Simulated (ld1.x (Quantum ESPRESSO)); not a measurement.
# F: generating and testing a PAW potential, part 2 of 2

Aim: build the potential from the settings below, then test how well it stands in for the atom: other configurations, scattering, ghost states and the plane-wave cutoff that it needs.

ld1.x (Quantum ESPRESSO) 7.5; LDA (PW92), scalar-relativistic. Step numbers count through all parts.

### 3 Configuration tests

F.test.in

```
 &input
   title='F', zed=9., rel=1, dft='PW', iswitch=2,
   config='[He] 2s1.75 2p5.25 3d-2'
 /
 &test
   file_pseudo='F.UPF', nconf=10,
   configts(1)='2s1.75 2p5.25',
   configts(2)='2s2 2p5',
   configts(3)='2s2 2p4',
   configts(4)='2s2 2p3',
   configts(5)='2s2 2p4.5',
   configts(6)='2s2 2p1',
   configts(7)='2s2 2p2',
   configts(8)='2s1 2p6',
   configts(9)='2s1.75 2p5.25', lsdts(9)=1,
   configts(10)='2s2 2p5', lsdts(10)=1
 /
```

On the command line:

```console
$ ld1.x < F.test.in > F.test.out
```

F.test.out, the pseudopotential blocks:

```text
     ---------------------- Testing the pseudopotential ----------------------

     F
     scalar relativistic calculation

     atomic number is  9.00   valence charge is  7.00
     dft =SLA  PW   NOGX NOGC   lsd =0 sic =0 latt =0  beta=0.20 tr2=1.0E-14
     mesh =1105 r(mesh) =  99.76081 xmin = -7.00 dx = 0.01250

     n l     nl             e AE (Ry)        e PS (Ry)    De AE-PS (Ry)
     1 0     2S   1( 1.75)       -2.18818       -2.18821        0.00003
     2 1     2P   1( 5.25)       -0.83781       -0.83781        0.00000

     eps = 2.1E-15  iter =  4

     Etot =    -198.040177 Ry,     -99.020088 Ha,   -2694.473870 eV
     Etotps =   -57.589832 Ry,     -28.794916 Ha,    -783.549579 eV

     Ekin =      50.055280 Ry,      25.027640 Ha,     681.036778 eV
     Encl =    -130.742613 Ry,     -65.371307 Ha,   -1778.843874 eV
     Ehrt =      42.324469 Ry,      21.162235 Ha,     575.853742 eV
     Ecxc =     -19.226968 Ry,      -9.613484 Ha,    -261.596225 eV

     ---------------------- End of pseudopotential test ----------------------

     ---------------------- Testing the pseudopotential ----------------------

     F
     scalar relativistic calculation

     atomic number is  9.00   valence charge is  7.00
     dft =SLA  PW   NOGX NOGC   lsd =0 sic =0 latt =0  beta=0.20 tr2=1.0E-14
     mesh =1105 r(mesh) =  99.76081 xmin = -7.00 dx = 0.01250

     n l     nl             e AE (Ry)        e PS (Ry)    De AE-PS (Ry)
     1 0     2S   1( 2.00)       -2.17916       -2.17943        0.00027
     2 1     2P   1( 5.00)       -0.83019       -0.83018       -0.00001

     eps = 3.3E-15  iter =  7

     Etot =    -198.377594 Ry,     -99.188797 Ha,   -2699.064669 eV
     Etotps =   -57.927288 Ry,     -28.963644 Ha,    -788.140905 eV
     dEtot_ae =      -0.337417 Ry
     dEtot_ps =      -0.337456 Ry,   Delta E=       0.000039 Ry

     Ekin =      50.390931 Ry,      25.195466 Ha,     685.603545 eV
     Encl =    -131.446847 Ry,     -65.723424 Ha,   -1788.425469 eV
     Ehrt =      42.385481 Ry,      21.192741 Ha,     576.683854 eV
     Ecxc =     -19.256853 Ry,      -9.628427 Ha,    -262.002835 eV

     ---------------------- End of pseudopotential test ----------------------

     ---------------------- Testing the pseudopotential ----------------------

     F
     scalar relativistic calculation

     atomic number is  9.00   valence charge is  7.00
     dft =SLA  PW   NOGX NOGC   lsd =0 sic =0 latt =0  beta=0.20 tr2=1.0E-14
     mesh =1105 r(mesh) =  99.76081 xmin = -7.00 dx = 0.01250

     n l     nl             e AE (Ry)        e PS (Ry)    De AE-PS (Ry)
     1 0     2S   1( 2.00)       -3.46006       -3.46058        0.00052
     2 1     2P   1( 4.00)       -2.09172       -2.09172       -0.00001

     eps = 6.7E-17  iter = 10

     Etot =    -196.940115 Ry,     -98.470057 Ha,   -2679.506764 eV
     Etotps =   -56.489737 Ry,     -28.244869 Ha,    -768.582026 eV
     dEtot_ae =       1.100062 Ry
     dEtot_ps =       1.100095 Ry,   Delta E=      -0.000033 Ry

     Ekin =      48.945837 Ry,      24.472919 Ha,     665.942040 eV
     Encl =    -121.063179 Ry,     -60.531590 Ha,   -1647.148463 eV
     Ehrt =      33.858341 Ry,      16.929171 Ha,     460.666200 eV
     Ecxc =     -18.230736 Ry,      -9.115368 Ha,    -248.041803 eV

     ---------------------- End of pseudopotential test ----------------------

     ---------------------- Testing the pseudopotential ----------------------

     F
     scalar relativistic calculation

     atomic number is  9.00   valence charge is  7.00
     dft =SLA  PW   NOGX NOGC   lsd =0 sic =0 latt =0  beta=0.20 tr2=1.0E-14
     mesh =1105 r(mesh) =  99.76081 xmin = -7.00 dx = 0.01250

     n l     nl             e AE (Ry)        e PS (Ry)    De AE-PS (Ry)
     1 0     2S   1( 2.00)       -4.96952       -4.97102        0.00149
     2 1     2P   1( 3.00)       -3.61028       -3.61039        0.00011

     eps = 1.7E-16  iter =  9

     Etot =    -194.109079 Ry,     -97.054540 Ha,   -2640.988564 eV
     Etotps =   -53.658513 Ry,     -26.829256 Ha,    -730.061257 eV
     dEtot_ae =       3.931098 Ry
     dEtot_ps =       3.931319 Ry,   Delta E=      -0.000222 Ry

     Ekin =      46.020365 Ry,      23.010183 Ha,     626.138966 eV
     Encl =    -107.877341 Ry,     -53.938670 Ha,   -1467.745991 eV
     Ehrt =      25.170892 Ry,      12.585446 Ha,     342.467433 eV
     Ecxc =     -16.972429 Ry,      -8.486215 Ha,    -230.921666 eV

     ---------------------- End of pseudopotential test ----------------------

     ---------------------- Testing the pseudopotential ----------------------

     F
     scalar relativistic calculation

     atomic number is  9.00   valence charge is  7.00
     dft =SLA  PW   NOGX NOGC   lsd =0 sic =0 latt =0  beta=0.20 tr2=1.0E-14
     mesh =1105 r(mesh) =  99.76081 xmin = -7.00 dx = 0.01250

     n l     nl             e AE (Ry)        e PS (Ry)    De AE-PS (Ry)
     1 0     2S   1( 2.00)       -2.78764       -2.78799        0.00034
     2 1     2P   1( 4.50)       -1.42591       -1.42589       -0.00002

     eps = 2.7E-16  iter =  9

     Etot =    -197.816709 Ry,     -98.908354 Ha,   -2691.433431 eV
     Etotps =   -57.366373 Ry,     -28.683186 Ha,    -780.509263 eV
     dEtot_ae =       0.223468 Ry
     dEtot_ps =       0.223459 Ry,   Delta E=       0.000009 Ry

     Ekin =      49.835267 Ry,      24.917634 Ha,     678.043355 eV
     Encl =    -126.619815 Ry,     -63.309908 Ha,   -1722.750353 eV
     Ehrt =      38.195400 Ry,      19.097700 Ha,     519.674896 eV
     Ecxc =     -18.777225 Ry,      -9.388613 Ha,    -255.477161 eV

     ---------------------- End of pseudopotential test ----------------------

     ---------------------- Testing the pseudopotential ----------------------

     F
     scalar relativistic calculation

     atomic number is  9.00   valence charge is  7.00
     dft =SLA  PW   NOGX NOGC   lsd =0 sic =0 latt =0  beta=0.20 tr2=1.0E-14
     mesh =1105 r(mesh) =  99.76081 xmin = -7.00 dx = 0.01250

     n l     nl             e AE (Ry)        e PS (Ry)    De AE-PS (Ry)
     1 0     2S   1( 2.00)       -8.54051       -8.54774        0.00723  !
     2 1     2P   1( 1.00)       -7.30165       -7.29807       -0.00358

     eps = 1.0E-14  iter =  8

     Etot =    -183.332949 Ry,     -91.666474 Ha,   -2494.371840 eV
     Etotps =   -42.883437 Ry,     -21.441718 Ha,    -583.458881 eV
     dEtot_ae =      14.707228 Ry
     dEtot_ps =      14.706395 Ry,   Delta E=       0.000833 Ry

     Ekin =      34.758347 Ry,      17.379174 Ha,     472.911403 eV
     Encl =     -73.606372 Ry,     -36.803186 Ha,   -1001.465707 eV
     Ehrt =       9.952314 Ry,       4.976157 Ha,     135.408137 eV
     Ecxc =     -13.987727 Ry,      -6.993863 Ha,    -190.312715 eV

     ---------------------- End of pseudopotential test ----------------------

     ---------------------- Testing the pseudopotential ----------------------

     F
     scalar relativistic calculation

     atomic number is  9.00   valence charge is  7.00
     dft =SLA  PW   NOGX NOGC   lsd =0 sic =0 latt =0  beta=0.20 tr2=1.0E-14
     mesh =1105 r(mesh) =  99.76081 xmin = -7.00 dx = 0.01250

     n l     nl             e AE (Ry)        e PS (Ry)    De AE-PS (Ry)
     1 0     2S   1( 2.00)       -6.67111       -6.67483        0.00372
     2 1     2P   1( 2.00)       -5.35437       -5.35411       -0.00026

     eps = 1.8E-15  iter =  7

     Etot =    -189.644761 Ry,     -94.822381 Ha,   -2580.248426 eV
     Etotps =   -49.193985 Ry,     -24.596993 Ha,    -669.318265 eV
     dEtot_ae =       8.395415 Ry
     dEtot_ps =       8.395847 Ry,   Delta E=      -0.000431 Ry

     Ekin =      41.358369 Ry,      20.679184 Ha,     562.709272 eV
     Encl =     -92.027901 Ry,     -46.013951 Ha,   -1252.103383 eV
     Ehrt =      17.015329 Ry,       8.507665 Ha,     231.505345 eV
     Ecxc =     -15.539782 Ry,      -7.769891 Ha,    -211.429500 eV

     ---------------------- End of pseudopotential test ----------------------

     ---------------------- Testing the pseudopotential ----------------------

     F
     scalar relativistic calculation

     atomic number is  9.00   valence charge is  7.00
     dft =SLA  PW   NOGX NOGC   lsd =0 sic =0 latt =0  beta=0.20 tr2=1.0E-14
     mesh =1105 r(mesh) =  99.76081 xmin = -7.00 dx = 0.01250

     n l     nl             e AE (Ry)        e PS (Ry)    De AE-PS (Ry)
     1 0     2S   1( 1.00)       -2.21471       -2.21441       -0.00030
     2 1     2P   1( 6.00)       -0.86015       -0.86007       -0.00008

     eps = 2.5E-15  iter =  9

     Etot =    -197.025824 Ry,     -98.512912 Ha,   -2680.672904 eV
     Etotps =   -56.575594 Ry,     -28.287797 Ha,    -769.750168 eV
     dEtot_ae =       1.014352 Ry
     dEtot_ps =       1.014238 Ry,   Delta E=       0.000114 Ry

     Ekin =      49.004388 Ry,      24.502194 Ha,     666.738662 eV
     Encl =    -128.590359 Ry,     -64.295179 Ha,   -1749.560961 eV
     Ehrt =      42.148795 Ry,      21.074397 Ha,     573.463567 eV
     Ecxc =     -19.138418 Ry,      -9.569209 Ha,    -260.391436 eV

     ---------------------- End of pseudopotential test ----------------------

     ---------------------- Testing the pseudopotential ----------------------

     F
     scalar relativistic calculation

     atomic number is  9.00   valence charge is  7.00
     dft =SLA  PW   NOGX NOGC   lsd =1 sic =0 latt =0  beta=0.20 tr2=1.0E-14
     mesh =1105 r(mesh) =  99.76081 xmin = -7.00 dx = 0.01250

     n l     nl             e AE (Ry)        e PS (Ry)    De AE-PS (Ry)
     1 0     2S   1( 1.00)       -2.24600       -2.24598       -0.00002
     2 1     2P   1( 3.00)       -0.89252       -0.89251       -0.00001
     1 0     2S   2( 0.75)       -2.12118       -2.12126        0.00008
     2 1     2P   2( 2.25)       -0.77494       -0.77496        0.00002

     eps = 8.9E-15  iter =  9

     Etot =    -198.069989 Ry,     -99.034995 Ha,   -2694.879493 eV
     Etotps =   -57.619636 Ry,     -28.809818 Ha,    -783.955081 eV
     dEtot_ae =      -0.029813 Ry
     dEtot_ps =      -0.029804 Ry,   Delta E=      -0.000009 Ry

     Ekin =      50.088287 Ry,      25.044143 Ha,     681.485855 eV
     Encl =    -130.783512 Ry,     -65.391756 Ha,   -1779.400332 eV
     Ehrt =      42.337943 Ry,      21.168971 Ha,     576.037054 eV
     Ecxc =     -19.262353 Ry,      -9.631176 Ha,    -262.077658 eV

     ---------------------- End of pseudopotential test ----------------------

     ---------------------- Testing the pseudopotential ----------------------

     F
     scalar relativistic calculation

     atomic number is  9.00   valence charge is  7.00
     dft =SLA  PW   NOGX NOGC   lsd =1 sic =0 latt =0  beta=0.20 tr2=1.0E-14
     mesh =1105 r(mesh) =  99.76081 xmin = -7.00 dx = 0.01250

     n l     nl             e AE (Ry)        e PS (Ry)    De AE-PS (Ry)
     1 0     2S   1( 1.00)       -2.23352       -2.23372        0.00021
     2 1     2P   1( 3.00)       -0.88314       -0.88312       -0.00002
     1 0     2S   2( 1.00)       -2.11374       -2.11407        0.00033
     2 1     2P   2( 2.00)       -0.76702       -0.76700       -0.00003

     eps = 5.5E-15  iter = 11

     Etot =    -198.406610 Ry,     -99.203305 Ha,   -2699.459451 eV
     Etotps =   -57.956308 Ry,     -28.978154 Ha,    -788.535737 eV
     dEtot_ae =      -0.366433 Ry
     dEtot_ps =      -0.366476 Ry,   Delta E=       0.000042 Ry

     Ekin =      50.424580 Ry,      25.212290 Ha,     686.061355 eV
     Encl =    -131.495525 Ry,     -65.747763 Ha,   -1789.087764 eV
     Ehrt =      42.407324 Ry,      21.203662 Ha,     576.981040 eV
     Ecxc =     -19.292686 Ry,      -9.646343 Ha,    -262.490367 eV

     ---------------------- End of pseudopotential test ----------------------
```

The tests as a table, with energies relative to 2s1.75 2p5.25. Spin-polarised rows fill open shells by Hund's rule and count from the unpolarised reference.

| valence configuration | charge | ΔE all-electron (eV) | error AE − PS (meV) |
| --- | --- | --- | --- |
| 2s2 2p5 | 0 | -4.591 | +0.5 |
| 2s2 2p4 | +1 | 14.967 | -0.4 |
| 2s2 2p3 | +2 | 53.485 | -3.0 |
| 2s2 2p4.5 | +0.5 | 3.040 | +0.1 |
| 2s2 2p1 | +4 | 200.102 | +11 |
| 2s2 2p2 | +3 | 114.225 | -5.9 |
| 2s1 2p6 | 0 | 13.801 | +1.6 |
| 2s1.75 2p5.25 (spin-polarised) | 0 | -0.406 | -0.1 |
| 2s2 2p5 (spin-polarised) | 0 | -4.986 | +0.6 |

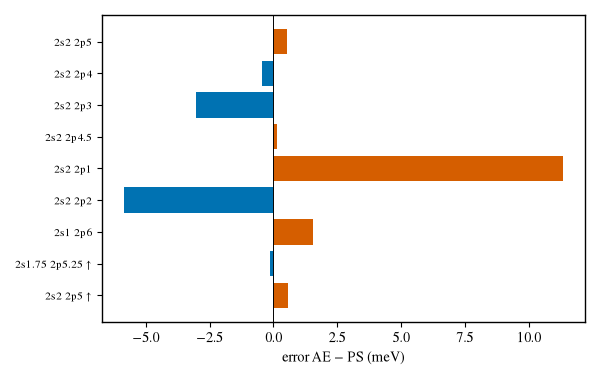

Error of the potential in each test configuration; ↑ marks spin-polarised tests.

### 4 Does it scatter like the atom?

Taken from the files of the generation run. The phase is arctan(r·u′/u) with u = r·R, unwrapped, with energies in Ry. A pole is an energy at which the radial function vanishes at the test radius. The pseudo phase is shifted by a multiple of π to meet the all-electron one at the reference energy. Levels narrower than the energy grid can be missing from the poles. The last column is the largest difference on the grid between −1 and +1 Ry.

| channel | radius (bohr) | reference (Ry) | poles AE | poles PS | window around the reference with phases within 0.05 rad (Ry) | largest difference near zero (rad) |
| --- | --- | --- | --- | --- | --- | --- |
| s | 1.54 | -2.19 | -0.98 | -0.98 | the whole range | 0.000 |
| p | 1.54 | -0.84 | 0.32 | 0.32 | the whole range | 0.000 |
| d | 1.54 | -0.15 | none | none | the whole range | 0.000 |

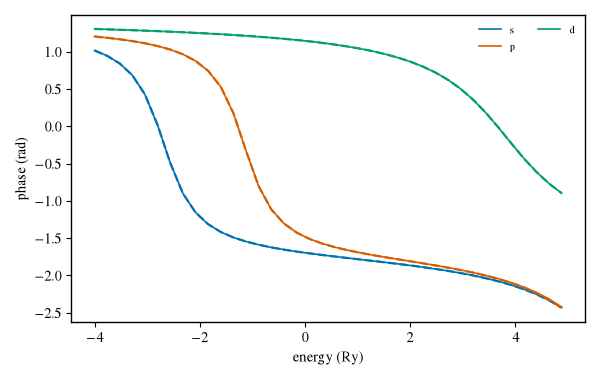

Phases by channel: all-electron solid, pseudo dashed.

### 5 Plane-wave convergence, by spherical Bessel functions

This step uses the generator's waves and projectors in a separate script. Basis: spherical Bessel functions vanishing at 20 bohr, q² up to the cutoff; potential fixed at the reference.

All-electron valence levels (Ry): 2s -2.1882, 2p -0.8378. The lowest levels of each channel (Ry) by cutoff; the last column sums, over occupied levels, occupation times the distance from the level at 400 Ry. A positive value at high cutoff is not a bound level.

| cutoff (Ry) | s #1 | p #1 | d #1 | f #1 | Σ f·Δε (mRy) |
| --- | --- | --- | --- | --- | --- |
| 8 | -1.6991 | -0.0934 | 0.0809 | 0.1214 | 4764.1 |
| 21 | -1.7506 | -0.7151 | 0.0809 | 0.1214 | 1410.0 |
| 40 | -1.9289 | -0.8371 | 0.0809 | 0.1214 | 457.6 |
| 70 | -2.1185 | -0.8377 | 0.0809 | 0.1214 | 122.3 |
| 110 | -2.1806 | -0.8378 | 0.0809 | 0.1214 | 13.3 |
| 120 | -2.1843 | -0.8378 | 0.0809 | 0.1214 | 6.8 |
| 160 | -2.1876 | -0.8378 | 0.0809 | 0.1214 | 0.9 |
| 200 | -2.1877 | -0.8378 | 0.0809 | 0.1214 | 0.8 |
| 400 | -2.1881 | -0.8378 | 0.0809 | 0.1214 | 0.0 |

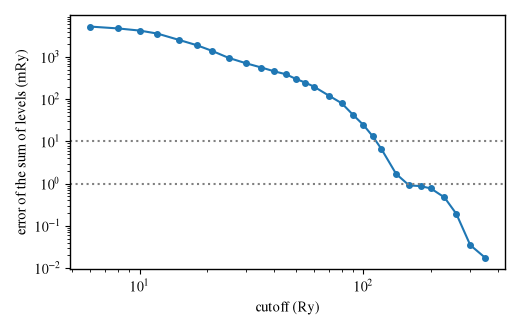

Occupation-weighted error of the valence levels against the cutoff; the dotted lines mark 10 and 1 mRy.

The sum stays within 10 mRy from 120 Ry and within 1 mRy from 160 Ry. The sum leaves out empty levels, which can need more. Ghost test: no level below the all-electron spectrum of its channel (s, p, d, f tested).

### 6 Summary of results

The summary covers parts 1 to 2.

| quantity | value |
| --- | --- |
| cutoffs for 10 and 1 mRy, occupied levels | 120 Ry and 160 Ry |
| bound ghosts | none found |
| largest test error (AE − PS), unpolarised tests | +11 meV, for 2s2 2p1 |
| largest phase difference near zero energy, channels read | 0.000 rad |
| lowest eigenvalue of the overlap (Bessel basis) | 0.754 (s) |

In words: By total energies transferability is good: the largest error is 11 meV on 200.1 eV, for 2s2 2p1. The potential is hard: the looser tolerance needs 120 Ry. The slowest occupied level is 2s: taken alone it needs 140 Ry to come within 1 mRy, against 40 Ry for 2p. No bound ghost shows below the valence levels. Near zero energy the phases of the channels with partial waves agree within 0.001 rad. All of this concerns the isolated atom, not yet a solid.

Time and hardware: the calculation behind this took 1.7 s of wall time on one thread of Arm Neoverse V1. The machine was shared with other jobs.
